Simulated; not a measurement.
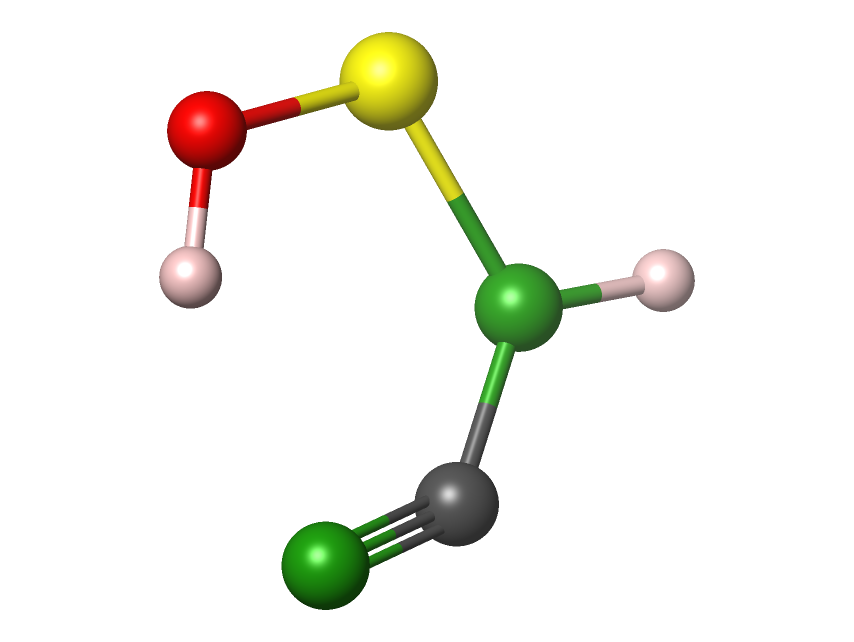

Colours: boron green, carbon dark grey, sulfur yellow, oxygen red, hydrogen pink.

Computed geometry: PBE0-D4/def2-TZVP optimisation. No frequency run is at hand to confirm it as a minimum.

**Which formula does it have?**

CH₂B₂OS, 7 atoms: 1 carbon, 2 hydrogen, 2 boron, 1 oxygen and 1 sulfur.

**Name some functional groups or characteristic bonds that it holds.**

Among them: B–H bond.

**Count the bonded pairs by element.**

2 C–B, 1 B–S, 1 O–S, 1 B–H, 1 O–H.

**Write the SMILES.**

B#CBSO

Run time: the PBE0-D4/def2-TZVP relaxation behind this (7 atoms in its input) took 2.8 min of wall time on 2 threads of Intel Xeon Platinum 8259CL. The host was shared with other jobs. The program was a development build.
